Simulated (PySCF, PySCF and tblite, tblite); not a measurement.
# allyl acetate (C₅H₈O₂): a path driven as rotation about a bond, and NMR exchange, part 2 of 2

PySCF and tblite. Atoms count from 0.

## Step 8: Shieldings, end: PBE0/pcSseg-1

What the job is given:

```
{"job": {"kind": "nmr", "xc": "PBE0", "basis": "pcSseg-1", "pop": false}, "charge": 0, "multiplicity": 1}
C     -2.813508    -0.106703    -0.929590
C     -1.904767    -0.027759     0.022550
C     -0.447644     0.224172    -0.224030
O      0.292689    -0.664513     0.600139
C      1.634210    -0.681672     0.618241
C      2.368095     0.284153    -0.282803
O      2.191125    -1.457793     1.344303
H     -2.559330     0.001156    -1.971452
H     -3.852649    -0.272907    -0.706638
H     -2.165040    -0.146103     1.063981
H     -0.204810     0.067915    -1.281847
H     -0.209311     1.264748     0.042184
H      2.115988     0.099506    -1.325235
H      3.435200     0.141873    -0.140637
H      2.105569     1.311485    -0.037400
```

The log of the run:

```text
coarse grid: 12568 points
cycle   1  E = -345.1050784209  dE =  1.051e+00  |g| = 9.267e-01  |ddm| = 3.359e+00
cycle   2  E = -344.7121069955  dE =  3.930e-01  |g| = 1.716e+00  |ddm| = 1.874e+00
cycle   3  E = -345.2566678024  dE = -5.446e-01  |g| = 2.826e-01  |ddm| = 1.398e+00
cycle   4  E = -345.2712289906  dE = -1.456e-02  |g| = 9.057e-02  |ddm| = 2.373e-01
cycle   5  E = -345.2724202596  dE = -1.191e-03  |g| = 3.022e-02  |ddm| = 6.296e-02
cycle   6  E = -345.2726168122  dE = -1.966e-04  |g| = 5.375e-03  |ddm| = 2.223e-02
cycle   7  E = -345.2726218256  dE = -5.013e-06  |g| = 2.524e-03  |ddm| = 5.172e-03
final grid: 121432 points
cycle   8  E = -345.3358260973  dE = -1.898e-05  |g| = 1.412e-02  |ddm| = 2.723e-02
cycle   9  E = -345.3357629209  dE =  6.318e-05  |g| = 2.325e-02  |ddm| = 2.215e-02
cycle  10  E = -345.3358628527  dE = -9.993e-05  |g| = 2.730e-03  |ddm| = 1.473e-02
cycle  11  E = -345.3358642319  dE = -1.379e-06  |g| = 5.181e-04  |ddm| = 1.819e-03
cycle  12  E = -345.3358642793  dE = -4.738e-08  |g| = 1.522e-04  |ddm| = 4.728e-04
cycle  13  E = -345.3358642840  dE = -4.725e-09  |g| = 4.106e-05  |ddm| = 1.365e-04
cycle  14  E = -345.3358642843  dE = -3.450e-10  |g| = 1.612e-05  |ddm| = 4.029e-05
converged SCF energy = -345.3358642843

GIAO shielding tensors (ppm)
atom      isotropic    diamagn.    paramagn.     s11        s22        s33       span
  0 C       63.603     253.601    -189.998    -50.240     76.277    164.770    215.010
  1 C       43.395     254.239    -210.844    -75.665     53.504    152.347    228.013
  2 C      113.293     248.998    -135.705     88.080    106.706    145.093     57.013
  3 O      121.542     402.813    -281.271    -83.102    190.395    257.334    340.436
  4 C       14.868     245.252    -230.384    -84.935     59.093     70.447    155.382
  5 C      166.169     253.409     -87.240    149.434    160.834    188.240     38.806
  6 O     -142.898     397.643    -540.541   -458.207   -222.810    252.324    710.531
  7 H       26.155      31.178      -5.024     22.970     25.581     29.913      6.943
  8 H       26.180      27.875      -1.695     23.410     25.374     29.756      6.347
  9 H       25.257      30.824      -5.567     23.297     24.332     28.143      4.847
 10 H       27.412      33.904      -6.491     23.629     27.772     30.836      7.207
 11 H       26.984      32.755      -5.771     23.217     28.161     29.573      6.357
 12 H       29.629      31.016      -1.387     25.540     29.488     33.857      8.316
 13 H       29.561      27.454       2.107     25.451     27.961     35.271      9.819
 14 H       29.626      31.005      -1.379     25.801     29.472     33.606      7.806
```

Run time: 16 s. Hardware: 1 thread of Arm Neoverse V1, shared host; peak memory 0.75 GiB.

In short: HOMO -7.75 eV, LUMO -0.17 eV; dipole 4.59 D.

## Step 9: Barriers, rates and exchange

What the job is given:

```
{"job": {"smiles": "C=CCOC(C)=O", "charge": 0, "mult": 1, "motion": "rotation", "what": "ester", "atoms": [4, 3], "drives": [{"terms": [["t", [5, 4, 3, 2], 0.5], ["t", [6, 4, 3, 2], 0.5]], "by": 180, "n": 12}], "study": "path", "level": {"kind": "nmr", "xc": "PBE0", "basis": "pcSseg-1"}, "fields": [270, 700, 900], "first": 2, "seed": 516, "kind": "path"}, "charge": 0, "multiplicity": 1}
C     -2.847436    -0.462921    -0.713361
C     -1.689627    -0.313349    -0.100108
C     -0.750643     0.827785    -0.344182
O      0.557571     0.358417    -0.684251
C      1.414723     0.138769     0.318540
C      2.741805    -0.340467    -0.209131
O      1.156649     0.323471     1.478119
H     -3.195981     0.244451    -1.447842
H     -3.500185    -1.291144    -0.498698
H     -1.346470    -1.027401     0.636005
H     -1.077160     1.440028    -1.186980
H     -0.674009     1.441398     0.563158
H      2.636276    -0.693611    -1.229745
H      3.125377    -1.127507     0.434065
H      3.444695     0.490071    -0.185153
```

The log of the run:

```text
stationary points (kcal/mol above the start)
  n  kind          group   xTB      DFT    lowest mode
  0  minimum      C1       0.00     0.00      -9.3
  1  saddle       C1      14.88    13.61    -150.8
  2  minimum      C1       7.00     8.11      51.2

GFN2-xTB energies: T/K, barrier G, reaction G (kcal/mol), k forward, k back (1/s)
 150.00    14.40     7.33   3.31e-09        160
 200.00    14.52     7.44   0.000567   7.62e+04
 250.00    14.65     7.53      0.805   3.08e+06
 298.15    14.79     7.61       88.9   3.36e+07
 350.00    14.95     7.68   3.36e+03    2.1e+08
 400.00    15.12     7.74   4.59e+04   7.83e+08
 500.00    15.46     7.85   1.82e+06    4.9e+09

PBE0/pcSseg-1 + D3(BJ) energies: T/K, barrier G, reaction G (kcal/mol), k forward, k back (1/s)
 150.00    13.12     8.44   2.38e-07    4.7e+05
 200.00    13.24     8.54      0.014   3.04e+07
 250.00    13.38     8.64       10.5   3.71e+08
 298.15    13.52     8.71        765   1.86e+09
 350.00    13.68     8.79    2.1e+04   6.43e+09
 400.00    13.84     8.85   2.29e+05   1.56e+10
 500.00    14.19     8.95   6.56e+06   5.38e+10
```

Barriers by level (kcal/mol; entropies in cal/(mol K)). Zero-point and thermal terms come from xTB in every row. ΔG‡ leaves symmetry out; the rate counts one path; effective ΔG‡, where given, is the barrier that would give that rate by Eyring's equation alone:

```
                 level    ΔE‡  with zero-point    ΔH‡   ΔS‡  ΔG‡ (298 K)  ΔE of reaction  k at 298 K (1/s)  effective ΔG‡
              GFN2-xTB  14.88            14.14  13.79  -3.4        14.79            7.00                89          14.79
PBE0/pcSseg-1 + D3(BJ)  13.61            12.87  12.52  -3.4        13.52            8.11           7.6e+02          13.52
```

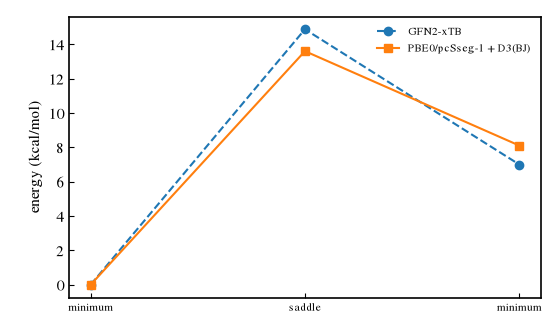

The xTB stationary points, at both levels.

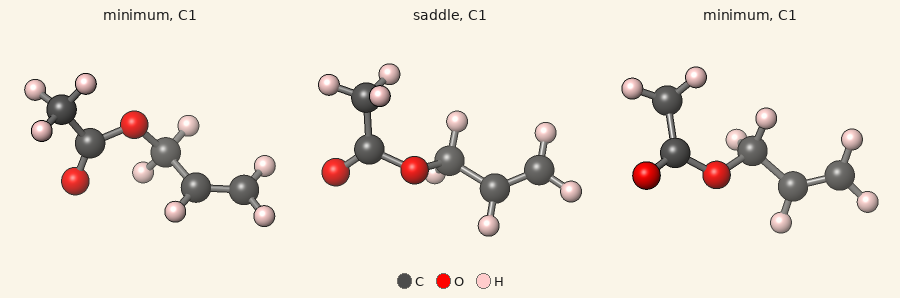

The stationary points in order.

Sites that the driver pairs across this motion, and where their lines would merge (no couplings; faster rotations or exchange between molecules can average them sooner):

```
nucleus        sites: shielding (ppm)  proton frequency (MHz)  spread (Hz)  coalescence (K)  lines at 298 K
    ¹⁷O   O6: -97.6; O6 (end): -142.9                     900         5534        not given               –
    ¹³C    C2: 117.8; C2 (end): 113.3                     900         1012        not given               –
    ¹³C      C4: 10.7; C4 (end): 14.9                     900          947        not given               –
     ¹H  H11: 25.98; H11 (end): 26.98                     900          905        not given               –
    ¹⁷O    O3: 114.6; O3 (end): 121.5                     900          847        not given               –
    ¹³C    C5: 163.9; C5 (end): 166.2                     900          521        not given               –
     ¹H  H10: 27.79; H10 (end): 27.41                     900          335        not given               –
     ¹H    H9: 25.46; H9 (end): 25.26                     900          182        not given               –
```

A dash: the driver gave no coalescence for this row (it judged the minor form too scarce).

Rows that set an atom against itself at the end compare its shielding in the two forms.

Lines of quadrupolar nuclei are broad, so their coalescence could hardly be seen.

## Step 10: Shieldings, start: B97-D/pcSseg-1

What the job is given:

```
{"job": {"kind": "nmr", "xc": "B97-D", "basis": "pcSseg-1", "pop": false}, "charge": 0, "multiplicity": 1}
C     -2.847436    -0.462921    -0.713361
C     -1.689627    -0.313349    -0.100108
C     -0.750643     0.827785    -0.344182
O      0.557571     0.358417    -0.684251
C      1.414723     0.138769     0.318540
C      2.741805    -0.340467    -0.209131
O      1.156649     0.323471     1.478119
H     -3.195981     0.244451    -1.447842
H     -3.500185    -1.291144    -0.498698
H     -1.346470    -1.027401     0.636005
H     -1.077160     1.440028    -1.186980
H     -0.674009     1.441398     0.563158
H      2.636276    -0.693611    -1.229745
H      3.125377    -1.127507     0.434065
H      3.444695     0.490071    -0.185153
```

The log of the run:

```text
coarse grid: 12568 points
cycle   1  E = -345.2215636777  dE =  8.757e-01  |g| = 1.053e+00  |ddm| = 3.444e+00
cycle   2  E = -344.4328313648  dE =  7.887e-01  |g| = 2.204e+00  |ddm| = 2.430e+00
cycle   3  E = -345.3655006548  dE = -9.327e-01  |g| = 5.812e-01  |ddm| = 2.043e+00
cycle   4  E = -345.4321015501  dE = -6.660e-02  |g| = 1.601e-01  |ddm| = 4.822e-01
cycle   5  E = -345.4354672616  dE = -3.366e-03  |g| = 7.347e-02  |ddm| = 1.267e-01
cycle   6  E = -345.4366358917  dE = -1.169e-03  |g| = 1.383e-02  |ddm| = 5.567e-02
cycle   7  E = -345.4366620173  dE = -2.613e-05  |g| = 9.208e-03  |ddm| = 1.620e-02
cycle   8  E = -345.4366841879  dE = -2.217e-05  |g| = 1.988e-03  |ddm| = 8.298e-03
cycle   9  E = -345.4366851080  dE = -9.202e-07  |g| = 5.403e-04  |ddm| = 2.015e-03
final grid: 121432 points
cycle  10  E = -345.5099517222  dE = -1.078e-04  |g| = 8.484e-03  |ddm| = 3.837e-02
cycle  11  E = -345.5099037169  dE =  4.801e-05  |g| = 1.729e-02  |ddm| = 1.730e-02
cycle  12  E = -345.5099636586  dE = -5.994e-05  |g| = 4.963e-03  |ddm| = 1.348e-02
cycle  13  E = -345.5099684219  dE = -4.763e-06  |g| = 7.007e-04  |ddm| = 3.601e-03
cycle  14  E = -345.5099684924  dE = -7.049e-08  |g| = 3.469e-04  |ddm| = 5.901e-04
cycle  15  E = -345.5099685150  dE = -2.264e-08  |g| = 5.309e-05  |ddm| = 2.507e-04
cycle  16  E = -345.5099685153  dE = -3.397e-10  |g| = 3.664e-05  |ddm| = 6.249e-05
cycle  17  E = -345.5099685157  dE = -3.447e-10  |g| = 8.623e-06  |ddm| = 3.492e-05
converged SCF energy = -345.5099685157

GIAO shielding tensors (ppm)
atom      isotropic    diamagn.    paramagn.     s11        s22        s33       span
  0 C       64.743     252.591    -187.848    -39.333     76.739    156.821    196.154
  1 C       43.632     257.411    -213.779    -68.868     49.437    150.327    219.195
  2 C      111.697     247.269    -135.572     76.066    116.415    142.609     66.542
  3 O      104.696     403.615    -298.919    -60.118    178.437    195.769    255.888
  4 C       12.963     252.050    -239.087    -81.929     53.558     67.261    149.190
  5 C      159.074     249.174     -90.100    138.405    151.663    187.153     48.748
  6 O      -80.129     405.446    -485.575   -340.835   -204.963    305.409    646.244
  7 H       26.523      30.896      -4.374     23.251     26.307     30.011      6.759
  8 H       26.556      29.432      -2.876     23.769     25.864     30.034      6.265
  9 H       25.695      34.206      -8.511     22.803     24.380     29.903      7.100
 10 H       27.963      31.775      -3.813     23.800     28.361     31.727      7.927
 11 H       25.957      31.683      -5.726     22.918     26.718     28.235      5.317
 12 H       29.805      30.202      -0.397     25.555     29.966     33.895      8.340
 13 H       29.826      28.285       1.542     26.552     28.265     34.662      8.110
 14 H       29.570      27.039       2.530     27.015     27.452     34.242      7.226
```

Wall time 26 s (1 thread of Arm Neoverse V1, shared host); peak memory 0.6 GiB.

This run: HOMO -6.32 eV, LUMO -0.97 eV; dipole 1.75 D.

## Step 11: Single-point energy, saddle of leg 1: B97-D/pcSseg-1

What the job is given:

```
{"job": {"kind": "sp", "xc": "B97-D", "basis": "pcSseg-1", "pop": false}, "charge": 0, "multiplicity": 1}
C     -2.754145    -0.006151    -0.824024
C     -1.920899    -0.320047     0.148827
C     -0.588962     0.329187     0.355329
O      0.369938    -0.691943     0.611388
C      1.653530    -0.285622     0.885398
C      2.484720    -0.023114    -0.341140
O      2.054328    -0.216602     2.008394
H     -2.519967     0.752338    -1.553251
H     -3.712271    -0.485201    -0.924324
H     -2.157331    -1.086527     0.871852
H     -0.302256     0.916806    -0.527985
H     -0.638178     1.002677     1.225821
H      2.441318    -0.895024    -0.990361
H      3.511597     0.184285    -0.056651
H      2.078577     0.824939    -0.889273
```

The log of the run:

```text
coarse grid: 12568 points
cycle   1  E = -345.1819071564  dE =  8.792e-01  |g| = 1.091e+00  |ddm| = 3.426e+00
cycle   2  E = -344.2523769555  dE =  9.295e-01  |g| = 2.353e+00  |ddm| = 2.818e+00
cycle   3  E = -345.3592953637  dE = -1.107e+00  |g| = 5.021e-01  |ddm| = 2.322e+00
cycle   4  E = -345.4098780662  dE = -5.058e-02  |g| = 1.600e-01  |ddm| = 4.725e-01
cycle   5  E = -345.4130909647  dE = -3.213e-03  |g| = 7.808e-02  |ddm| = 1.461e-01
cycle   6  E = -345.4143502280  dE = -1.259e-03  |g| = 1.489e-02  |ddm| = 6.209e-02
cycle   7  E = -345.4143800935  dE = -2.987e-05  |g| = 1.001e-02  |ddm| = 1.741e-02
cycle   8  E = -345.4144069343  dE = -2.684e-05  |g| = 1.680e-03  |ddm| = 8.469e-03
cycle   9  E = -345.4144075501  dE = -6.158e-07  |g| = 4.918e-04  |ddm| = 1.937e-03
final grid: 121432 points
cycle  10  E = -345.4892734616  dE = -1.099e-04  |g| = 7.351e-03  |ddm| = 3.295e-02
cycle  11  E = -345.4892482714  dE =  2.519e-05  |g| = 1.290e-02  |ddm| = 1.469e-02
cycle  12  E = -345.4892818987  dE = -3.363e-05  |g| = 4.752e-03  |ddm| = 1.101e-02
cycle  13  E = -345.4892862032  dE = -4.305e-06  |g| = 3.830e-04  |ddm| = 3.372e-03
cycle  14  E = -345.4892862317  dE = -2.844e-08  |g| = 1.777e-04  |ddm| = 3.697e-04
cycle  15  E = -345.4892862373  dE = -5.619e-09  |g| = 6.176e-05  |ddm| = 1.821e-04
cycle  16  E = -345.4892862380  dE = -7.419e-10  |g| = 2.127e-05  |ddm| = 5.259e-05
converged SCF energy = -345.4892862380
```

Run time: 18 s. Hardware: 1 thread of Arm Neoverse V1, shared host; peak memory 0.49 GiB.

In short: HOMO -6.29 eV, LUMO -1.36 eV; dipole 3.15 D.

## Step 12: Shieldings, end: B97-D/pcSseg-1

What the job is given:

```
{"job": {"kind": "nmr", "xc": "B97-D", "basis": "pcSseg-1", "pop": false}, "charge": 0, "multiplicity": 1}
C     -2.813508    -0.106703    -0.929590
C     -1.904767    -0.027759     0.022550
C     -0.447644     0.224172    -0.224030
O      0.292689    -0.664513     0.600139
C      1.634210    -0.681672     0.618241
C      2.368095     0.284153    -0.282803
O      2.191125    -1.457793     1.344303
H     -2.559330     0.001156    -1.971452
H     -3.852649    -0.272907    -0.706638
H     -2.165040    -0.146103     1.063981
H     -0.204810     0.067915    -1.281847
H     -0.209311     1.264748     0.042184
H      2.115988     0.099506    -1.325235
H      3.435200     0.141873    -0.140637
H      2.105569     1.311485    -0.037400
```

The log of the run:

```text
coarse grid: 12568 points
cycle   1  E = -345.1919489815  dE =  9.019e-01  |g| = 1.086e+00  |ddm| = 3.441e+00
cycle   2  E = -344.0607123016  dE =  1.131e+00  |g| = 2.498e+00  |ddm| = 3.541e+00
cycle   3  E = -345.3401371864  dE = -1.279e+00  |g| = 6.209e-01  |ddm| = 3.175e+00
cycle   4  E = -345.4166519449  dE = -7.651e-02  |g| = 1.997e-01  |ddm| = 5.599e-01
cycle   5  E = -345.4214878536  dE = -4.836e-03  |g| = 1.023e-01  |ddm| = 1.828e-01
cycle   6  E = -345.4237205859  dE = -2.233e-03  |g| = 2.094e-02  |ddm| = 8.060e-02
cycle   7  E = -345.4237829356  dE = -6.235e-05  |g| = 1.434e-02  |ddm| = 2.484e-02
cycle   8  E = -345.4238378951  dE = -5.496e-05  |g| = 1.847e-03  |ddm| = 1.168e-02
cycle   9  E = -345.4238386047  dE = -7.096e-07  |g| = 5.753e-04  |ddm| = 2.180e-03
final grid: 121432 points
cycle  10  E = -345.4975220810  dE = -1.117e-04  |g| = 7.548e-03  |ddm| = 3.705e-02
cycle  11  E = -345.4974934951  dE =  2.859e-05  |g| = 1.368e-02  |ddm| = 1.454e-02
cycle  12  E = -345.4975317441  dE = -3.825e-05  |g| = 4.589e-03  |ddm| = 1.100e-02
cycle  13  E = -345.4975356843  dE = -3.940e-06  |g| = 9.033e-04  |ddm| = 3.623e-03
cycle  14  E = -345.4975358099  dE = -1.256e-07  |g| = 3.452e-04  |ddm| = 7.345e-04
cycle  15  E = -345.4975358330  dE = -2.308e-08  |g| = 4.653e-05  |ddm| = 3.068e-04
cycle  16  E = -345.4975358334  dE = -3.915e-10  |g| = 1.796e-05  |ddm| = 4.032e-05
converged SCF energy = -345.4975358334

GIAO shielding tensors (ppm)
atom      isotropic    diamagn.    paramagn.     s11        s22        s33       span
  0 C       65.210     252.703    -187.493    -39.067     75.625    159.071    198.138
  1 C       43.795     253.889    -210.094    -65.956     51.701    145.640    211.596
  2 C      106.584     249.395    -142.812     80.772    100.401    138.578     57.806
  3 O      110.583     403.074    -292.491    -88.477    183.654    236.570    325.047
  4 C       16.977     246.010    -229.033    -74.034     60.501     64.465    138.499
  5 C      161.408     252.726     -91.318    144.211    157.309    182.704     38.493
  6 O     -122.573     398.111    -520.685   -410.643   -195.233    238.157    648.800
  7 H       26.443      31.675      -5.231     23.479     25.994     29.856      6.377
  8 H       26.502      28.002      -1.500     23.907     25.789     29.810      5.904
  9 H       25.505      31.269      -5.764     23.578     24.730     28.207      4.629
 10 H       27.479      34.397      -6.919     23.962     27.650     30.825      6.863
 11 H       26.953      33.112      -6.159     23.345     28.122     29.392      6.047
 12 H       29.716      31.441      -1.725     25.818     29.712     33.618      7.801
 13 H       29.804      27.477       2.327     26.003     28.414     34.993      8.990
 14 H       29.704      31.423      -1.719     26.069     29.684     33.360      7.292
```

Run time: 24 s. Hardware: 1 thread of Arm Neoverse V1, shared host; peak memory 0.6 GiB.

This run: HOMO -6.12 eV, LUMO -1.12 eV; dipole 4.39 D.

## Step 13: Second level: B97-D/pcSseg-1 + D3(BJ)

What the job is given:

```
{"job": {"smiles": "C=CCOC(C)=O", "charge": 0, "mult": 1, "motion": "rotation", "what": "ester", "atoms": [4, 3], "drives": [{"terms": [["t", [5, 4, 3, 2], 0.5], ["t", [6, 4, 3, 2], 0.5]], "by": 180, "n": 12}], "study": "path", "level": {"kind": "nmr", "xc": "B97-D", "basis": "pcSseg-1", "wide": true}, "fields": [270, 700, 900], "first": 2, "seed": 516, "kind": "pathvar"}, "charge": 0, "multiplicity": 1}
C     -2.847436    -0.462921    -0.713361
C     -1.689627    -0.313349    -0.100108
C     -0.750643     0.827785    -0.344182
O      0.557571     0.358417    -0.684251
C      1.414723     0.138769     0.318540
C      2.741805    -0.340467    -0.209131
O      1.156649     0.323471     1.478119
H     -3.195981     0.244451    -1.447842
H     -3.500185    -1.291144    -0.498698
H     -1.346470    -1.027401     0.636005
H     -1.077160     1.440028    -1.186980
H     -0.674009     1.441398     0.563158
H      2.636276    -0.693611    -1.229745
H      3.125377    -1.127507     0.434065
H      3.444695     0.490071    -0.185153
```

The log of the run:

```text
stationary points (kcal/mol above the start)
  n  kind          group   xTB      DFT    lowest mode
  0  minimum      C1       0.00     0.00      -9.3
  1  saddle       C1      14.88    13.17    -150.8
  2  minimum      C1       7.00     7.50      51.2

GFN2-xTB energies: T/K, barrier G, reaction G (kcal/mol), k forward, k back (1/s)
 150.00    14.40     7.33   3.31e-09        160
 200.00    14.52     7.44   0.000567   7.62e+04
 250.00    14.65     7.53      0.805   3.08e+06
 298.15    14.79     7.61       88.9   3.36e+07
 350.00    14.95     7.68   3.36e+03    2.1e+08
 400.00    15.12     7.74   4.59e+04   7.83e+08
 500.00    15.46     7.85   1.82e+06    4.9e+09

PBE0/pcSseg-1 + D3(BJ) energies: T/K, barrier G, reaction G (kcal/mol), k forward, k back (1/s)
 150.00    13.12     8.44   2.38e-07    4.7e+05
 200.00    13.24     8.54      0.014   3.04e+07
 250.00    13.38     8.64       10.5   3.71e+08
 298.15    13.52     8.71        765   1.86e+09
 350.00    13.68     8.79    2.1e+04   6.43e+09
 400.00    13.84     8.85   2.29e+05   1.56e+10
 500.00    14.19     8.95   6.56e+06   5.38e+10

B97-D/pcSseg-1 + D3(BJ) energies: T/K, barrier G, reaction G (kcal/mol), k forward, k back (1/s)
 150.00    12.69     7.83   1.02e-06    2.6e+05
 200.00    12.81     7.93     0.0417   1.95e+07
 250.00    12.95     8.02       25.1    2.6e+08
 298.15    13.09     8.10   1.59e+03   1.38e+09
 350.00    13.24     8.18   3.91e+04   4.99e+09
 400.00    13.41     8.24   3.94e+05   1.25e+10
 500.00    13.75     8.34   1.01e+07    4.5e+10
```

Barriers by level (kcal/mol; entropies in cal/(mol K)). Zero-point and thermal terms come from xTB in every row. ΔG‡ leaves symmetry out; the rate counts one path; effective ΔG‡, where given, is the barrier that would give that rate by Eyring's equation alone:

```
                  level    ΔE‡  with zero-point    ΔH‡   ΔS‡  ΔG‡ (298 K)  ΔE of reaction  k at 298 K (1/s)  effective ΔG‡
               GFN2-xTB  14.88            14.14  13.79  -3.4        14.79            7.00                89          14.79
 PBE0/pcSseg-1 + D3(BJ)  13.61            12.87  12.52  -3.4        13.52            8.11           7.6e+02          13.52
B97-D/pcSseg-1 + D3(BJ)  13.17            12.43  12.08  -3.4        13.09            7.50           1.6e+03          13.09
```

## Step 14: What came out

The summary covers parts 1 to 2.

```
                        quantity                               value
barrier (PBE0/pcSseg-1 + D3(BJ))  ΔE‡ 13.6, ΔG‡(298 K) 13.5 kcal/mol
              barrier (GFN2-xTB)                   ΔE‡ 14.9 kcal/mol
                   rate at 298 K                         7.6e+02 s⁻¹
                 end of the path         8.1 kcal/mol from the start
```

**Reading.** The barrier is 13.6 kcal/mol at the DFT level (xTB: 14.9); with thermal terms and the count of paths the DFT value gives a rate of 7.6e+02 s⁻¹ at 298 K. An error of 1.4 kcal/mol changes that rate tenfold. B97-D/pcSseg-1 + D3(BJ) moves the barrier from 13.6 to 13.2 kcal/mol.
